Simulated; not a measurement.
Run report: MgF2, molecular dynamics

The run: molecular dynamics of MgF2. Method and program: PBE0/def2-TZVP, RKS, dispersion D3(BJ)-ATM.

The geometry comes from this level: PBE0-D4/def2-TZVP. Figures and captions count atoms from 1; the log counts them from 0 in places.

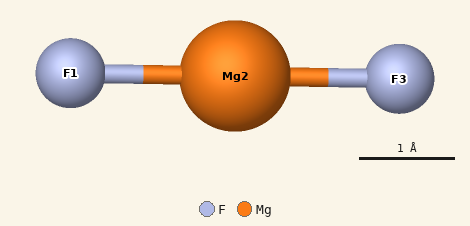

Fig. 1: The starting structure (ball-and-stick view, seen on its broad side; atoms are numbered from 1 in the order of the input). Sticks mark near contacts.

Summary

```json
{"quantity": "outcome", "value": "finished"}
{"quantity": "mean temperature over the second half", "value": "561 K"}
{"quantity": "trajectory", "value": "30 steps, 30 fs"}
{"quantity": "ensemble", "value": "nve"}
{"quantity": "temperature in the input", "value": "1000 K"}
{"quantity": "time step", "value": "1 fs"}
{"quantity": "potential energy (last step)", "value": "−399.686265 hartree"}
{"quantity": "SCF energy (last step)", "value": "−399.685603 hartree"}
{"quantity": "dispersion energy (last step)", "value": "−0.000662 hartree"}
{"quantity": "basis functions (last step)", "value": "94"}
{"quantity": "largest force (last step)", "value": "2.093 eV/Å"}
{"quantity": "SCF solution under orbital rotations (last step)", "value": "stable"}
{"quantity": "dipole moment (last step)", "value": "0.54 D"}
{"quantity": "hardware", "value": "1 thread of Arm Neoverse V1, 24 GiB of memory available, shared host"}
{"quantity": "wall time", "value": "47 s"}
{"quantity": "peak memory", "value": "0.13 GiB"}
```

So short a trajectory is not equilibrated.

Input file
```yaml
crystal:
  periodic: [false, false, false]
  atoms:
    - {symbol: F, position_ang: [-1.414800, 0.734800, -0.700800]}
    - {symbol: Mg, position_ang: [-0.003600, -0.021600, -0.004400]}
    - {symbol: F, position_ang: [1.407500, -0.778000, 0.691900]}
basis:
  gaussian: {orbitals: def2-TZVP}
hamiltonian: {xc: {name: PBE0}, dispersion: d3bjatm}
md:
  timestep: 1 fs
  n_steps: 30
  ensemble: nve
  temperature: 1000
  initial_velocities: maxwell_boltzmann
  seed: 72
```

Launch command:
```bash
dft run input.yaml --threads 1 --pin off --max-ram 2610MiB --events-out events.jsonl --progress --plain --runs-dir runs
```

What the program printed
```
Functional definition: PBE0
  name "PBE0"
  parameter a = 0.25
  parameter kappa = 0.804
  parameter beta = 0.06672455060314922
  exchange = (1 - a)*pbe_x(kappa = kappa, mu = beta*pi^2/3) + a*exact_x
  correlation = pbe_c(beta = beta)
600 factors; their error is unknown
mean field evaluation 1: about -10870.3825 eV, gradient 6.1e1 eV
mean field evaluation 2: about -10851.8519 eV, gradient 1.3e2 eV
mean field evaluation 4: about -10876.0241 eV, gradient 7.6e-1 eV
mean field evaluation 8: about -10876.0639 eV, gradient 1.9e-2 eV
mean field -10876.06394608 eV, -399.6879779574 hartree, gradient 8.1e-5 eV, S^2 0.000000; 0 other end points of the search recorded, 0 dependent functions left out
the calculation of the forces begins
reference -10876.06398032 eV, -399.6879792158 hartree; 15, 15 occupied and 79, 79 virtual orbitals, 600 factors
md step     0: t =     0.00 fs  T =  1000.0 K  F+E_penalty+E_count = -10876.08202106 eV  E_kin = 0.129260 eV  conserved = -10875.95276106 eV  (24 SCF iters)
these checks for a lower state are left out or cut short: starts, cluster_reference, orbital_swaps, neighbouring_geometries, increment
600 factors; their error is unknown
mean field evaluation 16: about -10876.0221 eV, gradient 1.3e-3 eV
mean field -10876.06101869 eV, -399.6878703778 hartree, gradient 1.2e-5 eV, S^2 0.000000; 0 other end points of the search recorded, 0 dependent functions left out
the calculation of the forces begins
reference -10876.06105298 eV, -399.6878716379 hartree; 15, 15 occupied and 79, 79 virtual orbitals, 600 factors
md step     1: t =     1.00 fs  T =   977.4 K  F+E_penalty+E_count = -10876.07911039 eV  E_kin = 0.126337 eV  conserved = -10875.95277339 eV  (28 SCF iters)
[... from here on the SCF iterations and repeated set-up lines of each step are left out, up to the last step ...]
md step     2: t =     2.00 fs  T =   911.1 K  F+E_penalty+E_count = -10876.07051600 eV  E_kin = 0.117769 eV  conserved = -10875.95274712 eV  (28 SCF iters)
md step     3: t =     3.00 fs  T =   805.4 K  F+E_penalty+E_count = -10876.05678601 eV  E_kin = 0.104106 eV  conserved = -10875.95267970 eV  (28 SCF iters)
md step     4: t =     4.00 fs  T =   669.5 K  F+E_penalty+E_count = -10876.03911232 eV  E_kin = 0.086538 eV  conserved = -10875.95257397 eV  (28 SCF iters)
md step     5: t =     5.00 fs  T =   517.1 K  F+E_penalty+E_count = -10876.01927404 eV  E_kin = 0.066834 eV  conserved = -10875.95243976 eV  (28 SCF iters)
md step     6: t =     6.00 fs  T =   365.0 K  F+E_penalty+E_count = -10875.99947515 eV  E_kin = 0.047182 eV  conserved = -10875.95229347 eV  (28 SCF iters)
md step     7: t =     7.00 fs  T =   231.5 K  F+E_penalty+E_count = -10875.98207908 eV  E_kin = 0.029922 eV  conserved = -10875.95215708 eV  (28 SCF iters)
md step     8: t =     8.00 fs  T =   133.2 K  F+E_penalty+E_count = -10875.96926697 eV  E_kin = 0.017213 eV  conserved = -10875.95205371 eV  (29 SCF iters)
md step     9: t =     9.00 fs  T =    82.6 K  F+E_penalty+E_count = -10875.96268005 eV  E_kin = 0.010677 eV  conserved = -10875.95200282 eV  (22 SCF iters)
md step    10: t =    10.00 fs  T =    85.9 K  F+E_penalty+E_count = -10875.96312193 eV  E_kin = 0.011107 eV  conserved = -10875.95201531 eV  (23 SCF iters)
md step    11: t =    11.00 fs  T =   141.6 K  F+E_penalty+E_count = -10875.97039467 eV  E_kin = 0.018304 eV  conserved = -10875.95209021 eV  (29 SCF iters)
md step    12: t =    12.00 fs  T =   240.6 K  F+E_penalty+E_count = -10875.98331576 eV  E_kin = 0.031101 eV  conserved = -10875.95221476 eV  (29 SCF iters)
md step    13: t =    13.00 fs  T =   367.9 K  F+E_penalty+E_count = -10875.99991631 eV  E_kin = 0.047549 eV  conserved = -10875.95236734 eV  (28 SCF iters)
md step    14: t =    14.00 fs  T =   504.8 K  F+E_penalty+E_count = -10876.01777635 eV  E_kin = 0.065254 eV  conserved = -10875.95252240 eV  (28 SCF iters)
md step    15: t =    15.00 fs  T =   632.6 K  F+E_penalty+E_count = -10876.03442220 eV  E_kin = 0.081766 eV  conserved = -10875.95265575 eV  (28 SCF iters)
md step    16: t =    16.00 fs  T =   734.6 K  F+E_penalty+E_count = -10876.04770536 eV  E_kin = 0.094957 eV  conserved = -10875.95274874 eV  (28 SCF iters)
md step    17: t =    17.00 fs  T =   799.2 K  F+E_penalty+E_count = -10876.05609807 eV  E_kin = 0.103307 eV  conserved = -10875.95279083 eV  (25 SCF iters)
md step    18: t =    18.00 fs  T =   820.7 K  F+E_penalty+E_count = -10876.05886626 eV  E_kin = 0.106087 eV  conserved = -10875.95277969 eV  (28 SCF iters)
md step    19: t =    19.00 fs  T =   799.9 K  F+E_penalty+E_count = -10876.05611101 eV  E_kin = 0.103390 eV  conserved = -10875.95272091 eV  (27 SCF iters)
md step    20: t =    20.00 fs  T =   743.2 K  F+E_penalty+E_count = -10876.04868744 eV  E_kin = 0.096061 eV  conserved = -10875.95262621 eV  (28 SCF iters)
md step    21: t =    21.00 fs  T =   661.6 K  F+E_penalty+E_count = -10876.03802664 eV  E_kin = 0.085516 eV  conserved = -10875.95251100 eV  (28 SCF iters)
md step    22: t =    22.00 fs  T =   568.6 K  F+E_penalty+E_count = -10876.02589381 eV  E_kin = 0.073501 eV  conserved = -10875.95239269 eV  (28 SCF iters)
md step    23: t =    23.00 fs  T =   478.3 K  F+E_penalty+E_count = -10876.01411686 eV  E_kin = 0.061829 eV  conserved = -10875.95228769 eV  (28 SCF iters)
md step    24: t =    24.00 fs  T =   403.2 K  F+E_penalty+E_count = -10876.00432603 eV  E_kin = 0.052117 eV  conserved = -10875.95220944 eV  (28 SCF iters)
md step    25: t =    25.00 fs  T =   352.6 K  F+E_penalty+E_count = -10875.99774045 eV  E_kin = 0.045574 eV  conserved = -10875.95216642 eV  (28 SCF iters)
md step    26: t =    26.00 fs  T =   331.7 K  F+E_penalty+E_count = -10875.99503207 eV  E_kin = 0.042871 eV  conserved = -10875.95216104 eV  (28 SCF iters)
md step    27: t =    27.00 fs  T =   341.1 K  F+E_penalty+E_count = -10875.99628337 eV  E_kin = 0.044094 eV  conserved = -10875.95218974 eV  (28 SCF iters)
md step    28: t =    28.00 fs  T =   377.5 K  F+E_penalty+E_count = -10876.00103703 eV  E_kin = 0.048793 eV  conserved = -10875.95224427 eV  (28 SCF iters)
md step    29: t =    29.00 fs  T =   434.0 K  F+E_penalty+E_count = -10876.00841855 eV  E_kin = 0.056104 eV  conserved = -10875.95231408 eV  (28 SCF iters)
these checks for a lower state are left out or cut short: starts, cluster_reference, orbital_swaps, neighbouring_geometries, increment
600 factors; their error is unknown
mean field -10875.99928788 eV, -399.6856018127 hartree, gradient 1.4e-5 eV, S^2 0.000000; 0 other end points of the search recorded, 0 dependent functions left out
the calculation of the forces begins
reference -10875.99932191 eV, -399.6856030630 hartree; 15, 15 occupied and 79, 79 virtual orbitals, 600 factors
600 factors; their error is unknown
mean field -10875.99928788 eV, -399.6856018126 hartree, gradient 1.7e-5 eV, S^2 0.000000; 1 other end points of the search recorded, 0 dependent functions left out
the calculation of the forces begins
reference -10875.99932191 eV, -399.6856030630 hartree; 15, 15 occupied and 79, 79 virtual orbitals, 600 factors
md step    30: t =    30.00 fs  T =   502.2 K  F+E_penalty+E_count = -10876.01729991 eV  E_kin = 0.064912 eV  conserved = -10875.95238796 eV  (26 SCF iters)
```

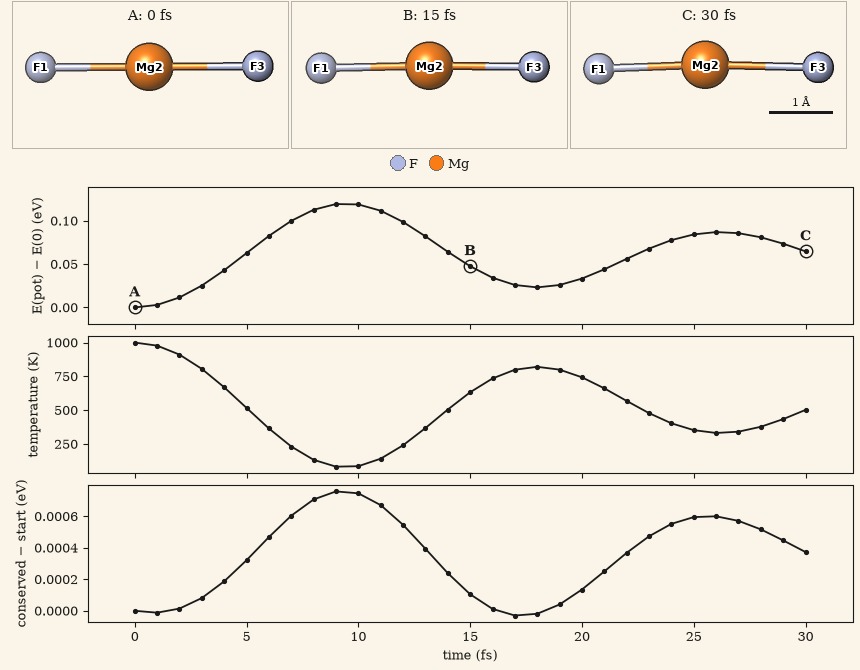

Fig. 2: Frames of the molecular dynamics (ball-and-stick, seen at a tilt) above the curves, on which the letters mark them. The trajectory kept here has 31 frames over 30 fs. The temperature starts at 1000 K, ranges from 83 to 1000 K and averages 561 K over the second half. The potential energy ends 0.065 eV above its first value. The conserved quantity stays within 0.00079 eV. After an unweighted best fit of the last frame on the first, the root-mean-square displacement is 0.04 Å.

```
Total energy: -10876.01733393 eV, -399.6862649927 hartree
Atom 0 at    -1.412162     0.718953    -0.713137 Å, force    -0.660777     0.363234    -0.317520 eV/Å
Atom 1 at    -0.029131     0.015569     0.005194 Å, force     1.687667    -0.966681     0.774151 eV/Å
Atom 2 at     1.437524    -0.809704     0.691964 Å, force    -1.026890     0.603447    -0.456631 eV/Å
Dipole moment:    -0.064489     0.089774     0.020347 e Å
```

Trajectory as extended XYZ (Å, eV, eV/Å), 25 of the 31 frames kept, from step=0 to step=30
```
3
Properties=species:S:1:pos:R:3:forces:R:3 step=0 time_fs=0.0 energy=-10876.08202 temperature=1000.0
F    -1.4148    0.7348   -0.7008   -0.0004   0.0003  -0.0002
Mg   -0.0036   -0.0216   -0.0044   -0.0021   0.0011  -0.0010
F     1.4075   -0.7780    0.6919    0.0025  -0.0013   0.0012
3
Properties=species:S:1:pos:R:3:forces:R:3 step=1 time_fs=1.0 energy=-10876.07911 temperature=977.4
F    -1.4145    0.7341   -0.7011    0.0953  -0.0500   0.0480
Mg    0.0016   -0.0236   -0.0010   -0.3696   0.1964  -0.1841
F     1.4005   -0.7748    0.6879    0.2743  -0.1463   0.1360
3
Properties=species:S:1:pos:R:3:forces:R:3 step=2 time_fs=2.0 energy=-10876.07052 temperature=911.1
F    -1.4141    0.7334   -0.7014    0.1842  -0.0965   0.0931
Mg    0.0067   -0.0255    0.0023   -0.7451   0.3962  -0.3706
F     1.3936   -0.7716    0.6840    0.5609  -0.2998   0.2776
3
Properties=species:S:1:pos:R:3:forces:R:3 step=4 time_fs=4.0 energy=-10876.03911 temperature=669.5
F    -1.4130    0.7317   -0.7019    0.3288  -0.1712   0.1670
Mg    0.0159   -0.0287    0.0083   -1.4733   0.7852  -0.7312
F     1.3808   -0.7658    0.6767    1.1444  -0.6140   0.5642
3
Properties=species:S:1:pos:R:3:forces:R:3 step=5 time_fs=5.0 energy=-10876.01927 temperature=517.1
F    -1.4122    0.7308   -0.7020    0.3794  -0.1968   0.1934
Mg    0.0196   -0.0299    0.0110   -1.7982   0.9594  -0.8915
F     1.3751   -0.7633    0.6734    1.4188  -0.7626   0.6981
3
Properties=species:S:1:pos:R:3:forces:R:3 step=6 time_fs=6.0 energy=-10875.99948 temperature=365.0
F    -1.4112    0.7297   -0.7020    0.4129  -0.2133   0.2113
Mg    0.0227   -0.0308    0.0132   -2.0766   1.1091  -1.0285
F     1.3703   -0.7612    0.6705    1.6637  -0.8958   0.8172
3
Properties=species:S:1:pos:R:3:forces:R:3 step=8 time_fs=8.0 energy=-10875.96927 temperature=133.2
F    -1.4086    0.7273   -0.7017    0.4225  -0.2157   0.2186
Mg    0.0262   -0.0310    0.0165   -2.4342   1.3022  -1.2036
F     1.3631   -0.7585    0.6660    2.0118  -1.0865   0.9850
3
Properties=species:S:1:pos:R:3:forces:R:3 step=9 time_fs=9.0 energy=-10875.96268 temperature=82.6
F    -1.4070    0.7259   -0.7014    0.3963  -0.2006   0.2068
Mg    0.0266   -0.0304    0.0175   -2.4896   1.3326  -1.2303
F     1.3611   -0.7579    0.6645    2.0933  -1.1320   1.0235
3
Properties=species:S:1:pos:R:3:forces:R:3 step=10 time_fs=10.0 energy=-10875.96312 temperature=85.9
F    -1.4052    0.7245   -0.7009    0.3485  -0.1740   0.1840
Mg    0.0260   -0.0292    0.0179   -2.4534   1.3135  -1.2121
F     1.3601   -0.7579    0.6635    2.1049  -1.1395   1.0281
3
Properties=species:S:1:pos:R:3:forces:R:3 step=11 time_fs=11.0 energy=-10875.97040 temperature=141.6
F    -1.4032    0.7229   -0.7004    0.2787  -0.1361   0.1501
Mg    0.0243   -0.0276    0.0179   -2.3253   1.2447  -1.1490
F     1.3601   -0.7585    0.6630    2.0466  -1.1087   0.9989
3
Properties=species:S:1:pos:R:3:forces:R:3 step=12 time_fs=12.0 energy=-10875.98332 temperature=240.6
F    -1.4010    0.7213   -0.6998    0.1872  -0.0868   0.1052
Mg    0.0218   -0.0254    0.0174   -2.1103   1.1288  -1.0436
F     1.3612   -0.7596    0.6630    1.9231  -1.0420   0.9384
3
Properties=species:S:1:pos:R:3:forces:R:3 step=14 time_fs=14.0 energy=-10876.01778 temperature=504.8
F    -1.3965    0.7179   -0.6985   -0.0578   0.0437  -0.0165
Mg    0.0143   -0.0198    0.0153   -1.4630   0.7788  -0.7270
F     1.3663   -0.7634    0.6644    1.5208  -0.8225   0.7435
3
Properties=species:S:1:pos:R:3:forces:R:3 step=15 time_fs=15.0 energy=-10876.03442 temperature=632.6
F    -1.3943    0.7162   -0.6978   -0.2073   0.1227  -0.0914
Mg    0.0097   -0.0165    0.0137   -1.0604   0.5609  -0.5304
F     1.3700   -0.7660    0.6657    1.2677  -0.6836   0.6217
3
Properties=species:S:1:pos:R:3:forces:R:3 step=16 time_fs=16.0 energy=-10876.04771 temperature=734.6
F    -1.3922    0.7146   -0.6972   -0.3705   0.2085  -0.1735
Mg    0.0046   -0.0129    0.0120   -0.6278   0.3266  -0.3191
F     1.3744   -0.7689    0.6674    0.9983  -0.5351   0.4926
3
Properties=species:S:1:pos:R:3:forces:R:3 step=18 time_fs=18.0 energy=-10876.05887 temperature=820.7
F    -1.3885    0.7118   -0.6963   -0.7175   0.3899  -0.3490
Mg   -0.0062   -0.0055    0.0082    0.2594  -0.1538   0.1141
F     1.3845   -0.7755    0.6713    0.4581  -0.2361   0.2349
3
Properties=species:S:1:pos:R:3:forces:R:3 step=19 time_fs=19.0 energy=-10876.05611 temperature=799.9
F    -1.3872    0.7106   -0.6961   -0.8877   0.4784  -0.4357
Mg   -0.0115   -0.0019    0.0063    0.6821  -0.3826   0.3205
F     1.3900   -0.7790    0.6735    0.2056  -0.0958   0.1151
3
Properties=species:S:1:pos:R:3:forces:R:3 step=20 time_fs=20.0 energy=-10876.04869 temperature=743.2
F    -1.3864    0.7097   -0.6961   -1.0451   0.5599  -0.5161
Mg   -0.0165    0.0016    0.0046    1.0719  -0.5937   0.5109
F     1.3956   -0.7826    0.6757   -0.0268   0.0338   0.0052
3
Properties=species:S:1:pos:R:3:forces:R:3 step=21 time_fs=21.0 energy=-10876.03803 temperature=661.6
F    -1.3860    0.7091   -0.6963   -1.1811   0.6299  -0.5858
Mg   -0.0212    0.0048    0.0030    1.4167  -0.7807   0.6790
F     1.4012   -0.7861    0.6779   -0.2356   0.1507  -0.0932
3
Properties=species:S:1:pos:R:3:forces:R:3 step=22 time_fs=22.0 energy=-10876.02589 temperature=568.6
F    -1.3863    0.7088   -0.6969   -1.2871   0.6843  -0.6404
Mg   -0.0252    0.0078    0.0017    1.7063  -0.9381   0.8198
F     1.4067   -0.7896    0.6801   -0.4192   0.2538  -0.1794
3
Properties=species:S:1:pos:R:3:forces:R:3 step=24 time_fs=24.0 energy=-10876.00433 temperature=403.2
F    -1.3889    0.7093   -0.6990   -1.3822   0.7325  -0.6900
Mg   -0.0312    0.0125    0.0002    2.0911  -1.1500   1.0043
F     1.4169   -0.7961    0.6842   -0.7089   0.4175  -0.3143
3
Properties=species:S:1:pos:R:3:forces:R:3 step=25 time_fs=25.0 energy=-10875.99774 temperature=352.6
F    -1.3912    0.7100   -0.7006   -1.3626   0.7221  -0.6803
Mg   -0.0330    0.0142    0.0000    2.1789  -1.2008   1.0441
F     1.4215   -0.7990    0.6860   -0.8163   0.4787  -0.3639
3
Properties=species:S:1:pos:R:3:forces:R:3 step=26 time_fs=26.0 energy=-10875.99503 temperature=331.7
F    -1.3942    0.7112   -0.7025   -1.2971   0.6882  -0.6468
Mg   -0.0339    0.0154    0.0003    2.1973  -1.2151   1.0490
F     1.4256   -0.8017    0.6876   -0.9002   0.5270  -0.4022
3
Properties=species:S:1:pos:R:3:forces:R:3 step=28 time_fs=28.0 energy=-10876.00104 temperature=377.5
F    -1.4021    0.7145   -0.7073   -1.0410   0.5569  -0.5147
Mg   -0.0331    0.0164    0.0020    2.0438  -1.1441   0.9626
F     1.4326   -0.8063    0.6902   -1.0027   0.5871  -0.4479
3
Properties=species:S:1:pos:R:3:forces:R:3 step=29 time_fs=29.0 energy=-10876.00842 temperature=434.0
F    -1.4069    0.7166   -0.7101   -0.8625   0.4659  -0.4223
Mg   -0.0315    0.0162    0.0034    1.8865  -1.0663   0.8788
F     1.4353   -0.8082    0.6912   -1.0240   0.6005  -0.4566
3
Properties=species:S:1:pos:R:3:forces:R:3 step=30 time_fs=30.0 energy=-10876.01730 temperature=502.2
F    -1.4122    0.7190   -0.7131   -0.6608   0.3632  -0.3175
Mg   -0.0291    0.0156    0.0052    1.6877  -0.9667   0.7742
F     1.4375   -0.8097    0.6920   -1.0269   0.6034  -0.4566
```

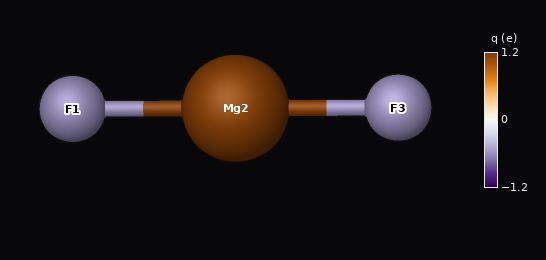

Fig. 3: Mulliken charges, as the colour of each atom (ball-and-stick view, seen on its broad side; atoms are numbered from 1 in the order of the input). By element: F −0.58 to −0.57 and Mg +1.15 e.
